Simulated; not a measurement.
# CH2BO with multiplicity 2: molecular dynamics

The plan is to follow the molecule's vibrations and see whether its bonds hold. The start is relaxed first. Runs: 40 steps of 2.5 fs under a Nosé-Hoover thermostat at 100 K; 40 steps of 4 fs at constant energy, with velocities drawn for 700 K. SMILES of the start: [CH]=BO.

Program: an electronic-structure code. Level of theory: UKS PBE-D4/def2-SVP. These are calculated values, not measurements.

## 1. The starting structure

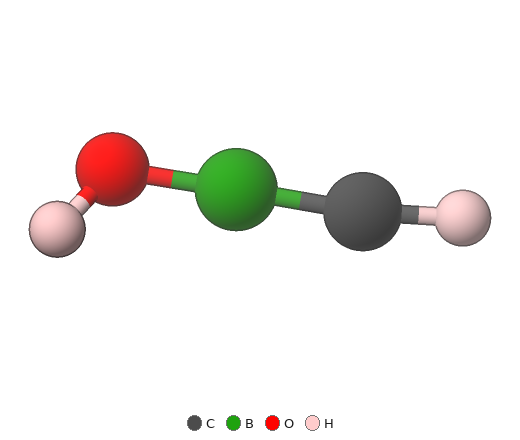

Start, viewed from a chosen angle; carbon dark grey, boron green, oxygen red, hydrogen pink.

As a file:

```xyz
5

C    -0.3234    0.0178   -1.1865
B    -0.0251   -0.1544    0.1216
O     0.2696   -0.3051    1.3983
H    -0.6008    0.0253   -2.2040
H     0.6797    0.4164    1.8706
```

## 2. Relaxing the start

input.yaml reads:

```yaml
crystal:
  periodic: [false, false, false]
  atoms:
    - { symbol: C, position_ang: [-0.32337, 0.01782, -1.1865] }
    - { symbol: B, position_ang: [-0.02512, -0.15443, 0.12161] }
    - { symbol: O, position_ang: [0.26963, -0.30515, 1.39834] }
    - { symbol: H, position_ang: [-0.6008, 0.02534, -2.20403] }
    - { symbol: H, position_ang: [0.67967, 0.41642, 1.87059] }
magnetization:
  spin_polarized: true
  initial_magnetization: 1
basis:
  gaussian: { orbitals: def2-SVP }
hamiltonian:
  xc: pbe
  dispersion: d4
relax:
  f_tol: 0.02
  max_steps: 40
```

Launch:

```bash
> dft run input.yaml --threads 1 --pin off --max-ram 2048MiB --backend cpu --events-out ev --progress --plain --runs-dir out
```

Standard output (excerpt; [...] marks lines left out):

```text
Warning: RAYON_NUM_THREADS=1 ignored (pool sized by the plan → 1); use --threads N
[...]
Functional definition: PBE
[...]
571 factors; their error is unknown
[...]
mean field -3782.93551852 eV, -139.0203161399 hartree, gradient 4.8e-6 eV, S^2 0.753000; 3 other end points of the search recorded, 0 dependent functions left out
[...]
reference -3782.93554477 eV, -139.0203171044 hartree; 11, 10 occupied and 41, 42 virtual orbitals, 571 factors
relax step   1: F+E_penalty+E_count = -3782.98992302 eV  Δ(F+E_penalty+E_count) = +0.000e0 eV  max|allowed force component| = 1.226e0 eV/Å  Δτ_max = 0.0000 Å  (83 SCF iters, accepted)
[...]
relax step   6: F+E_penalty+E_count = -3783.04539015 eV  Δ(F+E_penalty+E_count) = -3.744e-3 eV  max|allowed force component| = 3.268e-2 eV/Å  Δτ_max = 0.0192 Å  (35 SCF iters, accepted)
[...]
relax step   7: F+E_penalty+E_count = -3783.04621805 eV  Δ(F+E_penalty+E_count) = -8.279e-4 eV  max|allowed force component| = 1.447e-2 eV/Å  Δτ_max = 0.0210 Å  (30 SCF iters, accepted)
571 factors; their error is unknown
[...]
mean field -3782.99201611 eV, -139.0223923881 hartree, gradient 1.5e-5 eV, S^2 0.753246; 4 other end points of the search recorded, 0 dependent functions left out
[...]
reference -3782.99204267 eV, -139.0223933638 hartree; 11, 10 occupied and 41, 42 virtual orbitals, 571 factors
Total energy: -3783.04624460 eV, -139.0243852484 hartree
Atom 0 at    -0.341756    -0.033636    -1.186495 Å, force     0.003177     0.004574     0.009366 eV/Å
Atom 1 at    -0.023345    -0.161334     0.140942 Å, force    -0.000304     0.005757    -0.013035 eV/Å
Atom 2 at     0.270176    -0.329435     1.433439 Å, force     0.000669     0.004039    -0.001999 eV/Å
Atom 3 at    -0.591580     0.075270    -2.237672 Å, force     0.002114    -0.006114     0.014475 eV/Å
Atom 4 at     0.686516     0.449135     1.849796 Å, force    -0.005656    -0.008257    -0.008806 eV/Å
Dipole moment:     0.182679     0.278178     0.271550 e Å
```

It took 14 s on 1 thread of Arm Neoverse V1, shared host; peak memory 0.13 GiB.

Step by step:

| step | energy from step 1 (eV) | largest force component (eV/Å) |
| --- | --- | --- |
| 1 | 0.0000 | 1.2263 |
| 2 | -0.0439 | 0.4513 |
| 3 | -0.0503 | 0.1572 |
| 4 | -0.0517 | 0.5411 |
| 5x | -0.0494 | 0.8220 |
| 6 | -0.0555 | 0.0327 |
| 7 | -0.0563 | 0.0145 |

Step 1 is the start. 1 step was tried and not accepted (marked x).

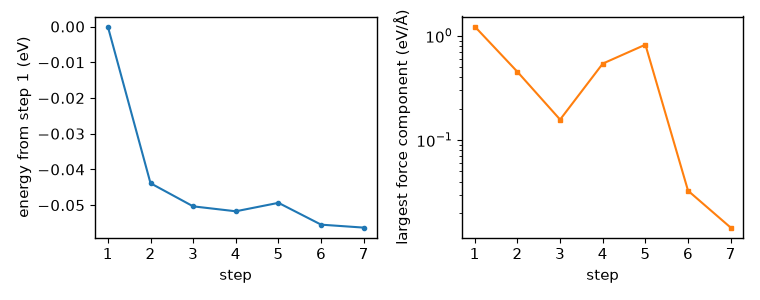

How energy and force went from step to step.

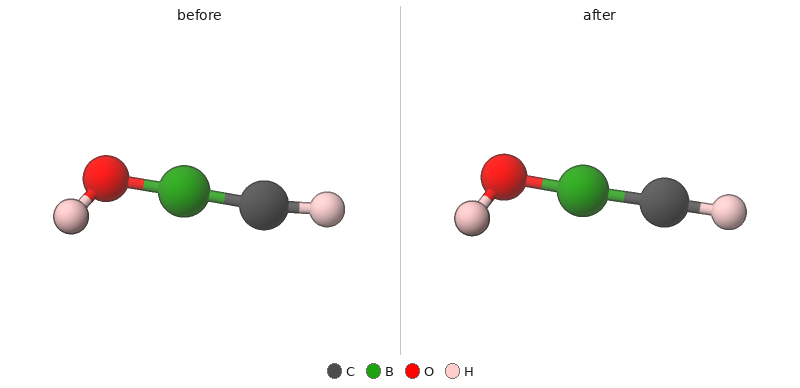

The structure before (left) and after (right), drawn at the same scale.

After: Bond lengths: C1–B2 1.371 Å, B2–O3 1.336 Å, C1–H4 1.086 Å, O3–H5 0.976 Å. Angles: C1–B2–O3 178.0°, B2–C1–H4 179.6°, B2–O3–H5 114.0°.

## 3. Run 1

40 steps of 2.5 fs under a Nosé-Hoover thermostat at 100 K, from the relaxed start.

input.yaml reads:

```yaml
crystal:
  periodic: [false, false, false]
  atoms:
    - { symbol: C, position_ang: [-0.341756, -0.033636, -1.186495] }
    - { symbol: B, position_ang: [-0.023345, -0.161334, 0.140942] }
    - { symbol: O, position_ang: [0.270176, -0.329435, 1.433439] }
    - { symbol: H, position_ang: [-0.59158, 0.07527, -2.237672] }
    - { symbol: H, position_ang: [0.686516, 0.449135, 1.849796] }
magnetization:
  spin_polarized: true
  initial_magnetization: 1
basis:
  gaussian: { orbitals: def2-SVP }
hamiltonian:
  xc: pbe
  dispersion: d4
md:
  timestep: 2.5
  n_steps: 40
  ensemble: nvt_nose_hoover
  temperature: 100.0
  initial_velocities: maxwell_boltzmann
  seed: 993338
  nose_hoover: { tau: 100.0, chain_length: 1 }
```

Launch:

```bash
> dft run input.yaml --threads 1 --pin off --max-ram 2048MiB --backend cpu --events-out ev --progress --plain --runs-dir out
```

Standard output (excerpt; [...] marks lines left out):

```text
Warning: RAYON_NUM_THREADS=1 ignored (pool sized by the plan → 1); use --threads N
[...]
[... 1 set-up line as earlier in the session ...]
[...]
571 factors; their error is unknown
[...]
mean field -3782.99201589 eV, -139.0223923800 hartree, gradient 1.1e-5 eV, S^2 0.753246; 3 other end points of the search recorded, 0 dependent functions left out
[...]
reference -3782.99204244 eV, -139.0223933555 hartree; 11, 10 occupied and 41, 42 virtual orbitals, 571 factors
md step     0: t =     0.00 fs  T =   100.0 K  F+E_penalty+E_count = -3783.04621783 eV  E_kin = 0.038778 eV  conserved = -3783.00743983 eV  (85 SCF iters)
[...]
md step    10: t =    25.00 fs  T =    18.5 K  F+E_penalty+E_count = -3782.99457150 eV  E_kin = 0.007174 eV  conserved = -3782.98782627 eV  (38 SCF iters, 3 dispersion substeps)
[...]
md step    39: t =    97.50 fs  T =     9.3 K  F+E_penalty+E_count = -3780.50493489 eV  E_kin = 0.003591 eV  conserved = -3734.19517914 eV  (28 SCF iters, 23 dispersion substeps)
[...]
md step    40: t =   100.00 fs  T =     5.6 K  F+E_penalty+E_count = -3780.50885158 eV  E_kin = 0.002162 eV  conserved = -3734.19550793 eV  (503 SCF iters, 23 dispersion substeps)
Total energy: -3780.50889715 eV, -138.9311394493 hartree
Atom 0 at    -0.350054    -0.009644    -1.228415 Å, force     0.006618     0.191107    -0.192219 eV/Å
Atom 1 at    -0.030554    -0.206452     0.168784 Å, force    -0.080390    -0.535789     0.259864 eV/Å
Atom 2 at     0.179361    -0.559253     1.333338 Å, force     0.071987     0.298709    -0.037633 eV/Å
Atom 3 at    -0.568502     0.102890    -2.287905 Å, force     0.002033     0.046495    -0.029681 eV/Å
Atom 4 at     2.281049     4.267165     3.689765 Å, force    -0.000248    -0.000522    -0.000331 eV/Å
Dipole moment:    -0.115876     0.155377    -0.620747 e Å
```

It took 80 s on 1 thread of Arm Neoverse V1, shared host; peak memory 0.11 GiB.

## 4. The trajectory

One step in 3; energies are changes from step 0:

| time (fs) | T (K) | potential energy change (meV/atom) | conserved energy change (meV/atom) |
| --- | --- | --- | --- |
| 0.0 | 100 | 0.0 | 0.00 |
| 7.5 | 39 | 6.5 | 1.69 |
| 15.0 | 54 | 6.5 | 2.87 |
| 22.5 | 33 | 6.4 | 1.17 |
| 30.0 | 78 | 3.8 | 1.95 |
| 37.5 | 104 | 4.8 | 4.88 |
| 45.0 | 194 | 8.1 | 14.82 |
| 52.5 | 560 | 104.2 | 138.97 |
| 60.0 | 381 | 93.3 | 114.66 |
| 67.5 | 356 | 51.5 | 71.48 |
| 75.0 | 273 | 206.2 | 221.89 |
| 82.5 | 82713 | 545.9 | 9769.84 |
| 90.0 | 788 | 515.3 | 9763.60 |
| 97.5 | 9 | 508.3 | 9762.45 |
| 100.0 | 6 | 507.5 | 9762.39 |

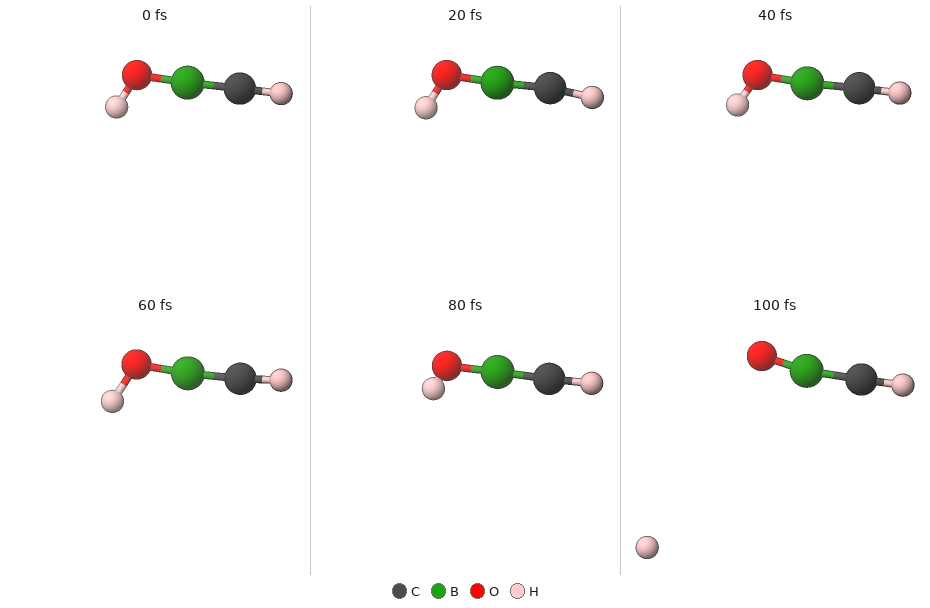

Six frames of the run, seen from a chosen angle. Sticks join atoms within a bonding distance in each frame.

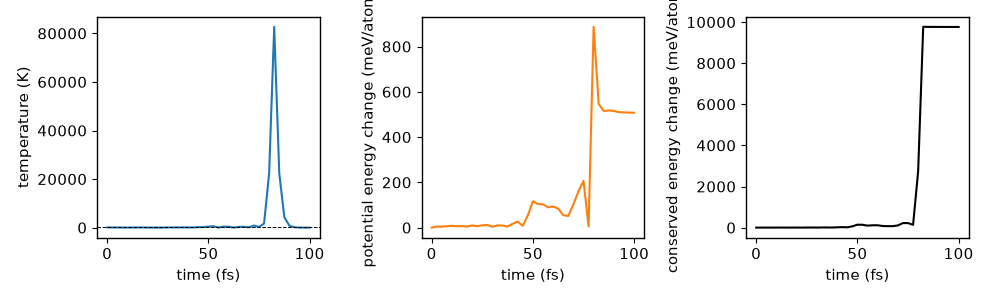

Time series of the run, each on its own scale. The dashed line is the set temperature.

Bonds that form or break, judged by distance (formed within 1.15 times the sum of covalent radii and held on average over 10 fs, broken when stretched by half; pairs already stretched at the start don't count as bonds):

| time (fs) | bond | event |
| --- | --- | --- |
| 82.5 | O3–H5 | breaks |

## 5. Positions and forces

Extended XYZ, with forces in eV/Å:

```xyz
5
time_fs=12.5 T=51 dE=0.0306
C    -0.337   -0.046   -1.174   -0.191    0.184   -1.099
B    -0.054   -0.147    0.153    0.119    0.000   -0.211
O     0.279   -0.333    1.417    0.436    0.600    1.116
H    -0.481    0.114   -2.252   -0.009   -0.104    0.510
H     0.701    0.465    1.836   -0.356   -0.679   -0.317
5
time_fs=25.0 T=18 dE=0.0516
C    -0.342   -0.047   -1.208    0.261   -0.116    1.647
B    -0.064   -0.137    0.149    0.327   -0.119   -0.010
O     0.290   -0.337    1.445   -0.887   -0.788   -1.398
H    -0.477    0.113   -2.255   -0.169    0.088   -0.715
H     0.691    0.426    1.855    0.469    0.934    0.476
5
time_fs=37.5 T=104 dE=0.0242
C    -0.336   -0.045   -1.173   -0.418    0.208   -1.658
B    -0.033   -0.140    0.147    0.104   -0.077    0.118
O     0.272   -0.335    1.420    0.202    0.148    0.712
H    -0.578    0.079   -2.251    0.199   -0.103    0.898
H     0.677    0.444    1.857   -0.088   -0.176   -0.069
5
time_fs=50.0 T=441 dE=0.5832
C    -0.346   -0.034   -1.188    0.432   -0.087    1.343
B     0.008   -0.152    0.135   -0.183    0.076   -0.167
O     0.255   -0.341    1.428    1.943    3.531    2.258
H    -0.673    0.038   -2.188   -0.333    0.093   -1.215
H     0.724    0.584    1.961   -1.859   -3.613   -2.218
5
time_fs=62.5 T=36 dE=0.4195
C    -0.354   -0.024   -1.194   -0.130   -0.063   -0.453
B     0.025   -0.168    0.124   -0.312   -0.136    0.453
O     0.259   -0.325    1.453   -3.026   -6.123   -4.430
H    -0.714    0.034   -2.247    0.388   -0.012    0.918
H     0.598    0.381    1.824    3.080    6.333    3.512
5
time_fs=75.0 T=273 dE=1.0311
C    -0.345   -0.023   -1.167    0.120    0.005    0.099
B     0.003   -0.183    0.139   -0.137    0.205   -0.156
O     0.254   -0.337    1.411    2.098    3.738    3.118
H    -0.620    0.056   -2.189   -0.251    0.042   -0.933
H     0.726    0.698    1.947   -1.829   -3.990   -2.128
5
time_fs=87.5 T=4300 dE=2.5866
C    -0.347   -0.018   -1.208   -0.146    0.286   -0.904
B    -0.022   -0.198    0.185   -0.508    0.184   -2.097
O     0.183   -0.533    1.319    0.580   -0.483    2.696
H    -0.573    0.085   -2.276    0.074    0.014    0.306
H     2.104    3.864    3.490   -0.001   -0.001   -0.001
5
time_fs=100.0 T=6 dE=2.5374
C    -0.350   -0.010   -1.228    0.007    0.191   -0.192
B    -0.031   -0.206    0.169   -0.080   -0.536    0.260
O     0.179   -0.559    1.333    0.072    0.299   -0.038
H    -0.569    0.103   -2.288    0.002    0.046   -0.030
H     2.281    4.267    3.690    0.000   -0.001    0.000
```

Reading of run 1. The run blows up, reaching 82713 K, so it describes no real motion.

## 6. Run 2

40 steps of 4 fs at constant energy, with velocities drawn for 700 K, starting from the last frame of an earlier run, with new velocities.

input.yaml reads:

```yaml
crystal:
  periodic: [false, false, false]
  atoms:
    - { symbol: C, position_ang: [-0.350054, -0.009644, -1.228415] }
    - { symbol: B, position_ang: [-0.030554, -0.206452, 0.168784] }
    - { symbol: O, position_ang: [0.179361, -0.559253, 1.333338] }
    - { symbol: H, position_ang: [-0.568502, 0.10289, -2.287905] }
    - { symbol: H, position_ang: [2.281049, 4.267165, 3.689765] }
magnetization:
  spin_polarized: true
  initial_magnetization: 1
basis:
  gaussian: { orbitals: def2-SVP }
hamiltonian:
  xc: pbe
  dispersion: d4
md:
  timestep: 4.0
  n_steps: 40
  ensemble: nve
  temperature: 700.0
  initial_velocities: maxwell_boltzmann
  seed: 926555
```

Launch:

```bash
> dft run input.yaml --threads 1 --pin off --max-ram 2048MiB --backend cpu --events-out ev --progress --plain --runs-dir out
```

Standard output (excerpt; [...] marks lines left out):

```text
Warning: RAYON_NUM_THREADS=1 ignored (pool sized by the plan → 1); use --threads N
[...]
[... 1 set-up line as earlier in the session ...]
[...]
571 factors; their error is unknown
[...]
mean field -3780.46311478 eV, -138.9294569783 hartree, gradient 2.6e-5 eV, S^2 1.762016; 3 other end points of the search recorded, 0 dependent functions left out
[...]
reference -3780.46316009 eV, -138.9294586435 hartree; 11, 10 occupied and 41, 42 virtual orbitals, 571 factors
md step     0: t =     0.00 fs  T =   700.0 K  F+E_penalty+E_count = -3780.50886798 eV  E_kin = 0.271446 eV  conserved = -3780.23742198 eV  (505 SCF iters)
[...]
md step    10: t =    40.00 fs  T = 44269740.9 K  F+E_penalty+E_count = -3770.98115382 eV  E_kin = 17166.920004 eV  conserved = 13395.93884971 eV  (151 SCF iters)
[...]
md step    20: t =    80.00 fs  T = 44269991.4 K  F+E_penalty+E_count = -3770.84497296 eV  E_kin = 17167.017113 eV  conserved = 13396.17214015 eV  (172 SCF iters)
[...]
md step    30: t =   120.00 fs  T = 44271036.2 K  F+E_penalty+E_count = -3768.67817307 eV  E_kin = 17167.422291 eV  conserved = 13398.74411800 eV  (470 SCF iters)
[...]
md step    39: t =   156.00 fs  T = 44408939.2 K  F+E_penalty+E_count = -3761.92158982 eV  E_kin = 17220.898294 eV  conserved = 13458.97670414 eV  (757 SCF iters)
[...]
md step    40: t =   160.00 fs  T = 44408935.6 K  F+E_penalty+E_count = -3761.92023368 eV  E_kin = 17220.896922 eV  conserved = 13458.97668819 eV  (3844 SCF iters)
Total energy: -3761.92032435 eV, -138.2480219988 hartree
Atom 0 at    28.361441    77.830699   194.270134 Å, force    -0.000000    -0.000000    -0.000000 eV/Å
Atom 1 at    -3.210022    -5.553560    -5.508647 Å, force     0.000272     0.000468     0.000478 eV/Å
Atom 2 at     2.055608     3.459491     3.585628 Å, force    -0.000274    -0.000469    -0.000473 eV/Å
Atom 3 at  -329.403490  -922.805044 -2307.498949 Å, force    -0.000000    -0.000000     0.000000 eV/Å
Atom 4 at    -6.683357    -6.787209     4.541259 Å, force     0.000002     0.000001    -0.000005 eV/Å
Dipole moment:    -1.619013    -3.903004    -8.398456 e Å
```

It took 9.5 min on 1 thread of Arm Neoverse V1, shared host; peak memory 0.11 GiB.

## 7. The trajectory

One step in 2; energies are changes from step 0:

| time (fs) | T (K) | potential energy change (meV/atom) | total energy change (meV/atom) |
| --- | --- | --- | --- |
| 0.0 | 700 | 0.0 | 0.00 |
| 8.0 | 700 | 401.7 | 401.71 |
| 16.0 | 10811129 | 14084.9 | 852498.56 |
| 24.0 | 44269829 | 1919.8 | 3435256.37 |
| 32.0 | 44269759 | 1899.4 | 3435230.52 |
| 40.0 | 44269741 | 1905.5 | 3435235.25 |
| 48.0 | 44269730 | 1902.5 | 3435231.35 |
| 56.0 | 44269729 | 1900.8 | 3435229.51 |
| 64.0 | 44269775 | 1912.6 | 3435244.95 |
| 72.0 | 44269848 | 1897.5 | 3435235.51 |
| 80.0 | 44269991 | 1932.8 | 3435281.91 |
| 88.0 | 44270161 | 1899.6 | 3435261.91 |
| 96.0 | 44270736 | 1994.7 | 3435401.59 |
| 104.0 | 44271202 | 1935.4 | 3435378.43 |
| 112.0 | 44273542 | 2154.6 | 3435779.10 |
| 120.0 | 44271036 | 2366.1 | 3435796.31 |
| 128.0 | 44293018 | 3790.4 | 3438925.37 |
| 136.0 | 44409401 | 3690.4 | 3447851.61 |
| 144.0 | 44408964 | 3715.6 | 3447842.89 |
| 152.0 | 44408944 | 3717.1 | 3447842.83 |
| 160.0 | 44408936 | 3717.7 | 3447842.82 |

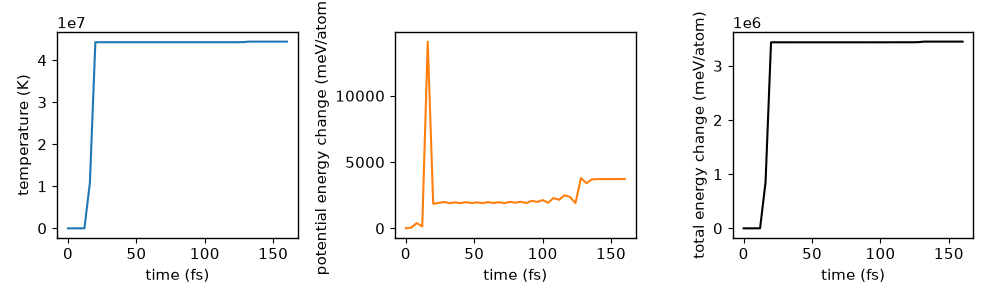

Traces against time; each panel has its own scale.

Bonds that form or break, judged by distance (formed within 1.15 times the sum of covalent radii and held on average over 12 fs, broken when stretched by half; pairs already stretched at the start don't count as bonds):

| time (fs) | bond | event |
| --- | --- | --- |
| 20.0 | C1–B2 | breaks |
| 20.0 | C1–H4 | breaks |
| 132.0 | B2–O3 | breaks |

On run 2: This run starts from the wreck of the unstable one, so it says nothing of the intended system. The temperature runs away to 44414636 K: the integration has become unstable, and nothing after that is physical.

## 8. Outcome

| quantity | value |
| --- | --- |
| relaxation of the start | 5 moves, 0.056 eV lower |
| run 1: length | 40 steps of 2.5 fs |
| run 1: temperature, first and last step | 100 and 6 K |
| run 1: temperature, second half | mean 6587 K, from 6 to 82713 K |
| run 1: potential energy, second half | +295 meV/atom from this run's first step |
| run 1: largest change of the conserved energy | 9769.84 meV/atom |
| run 1: bonds formed or broken | 1 |
| run 2: length | 40 steps of 4 fs |
| run 2: temperature, first and last step | 700 and 44408936 K |
| run 2: temperature, second half | mean 44324734 K, from 44269281 to 44414636 K |
| run 2: potential energy, second half | +2779 meV/atom from this run's first step |
| run 2: largest change of the total energy | 3447971.30 meV/atom |
| run 2: bonds formed or broken | 3 |

**Reading.** Mean temperatures of the second halves: none that means anything (unstable run), none that means anything (unstable run). Bonds changed in run 1 (an artefact of the unstable or too long step), run 2 (an artefact of the unstable or too long step). 160 fs on 5 atoms is far too short and small for converged averages. The nuclei move classically, without zero-point motion, which matters most for hydrogen.
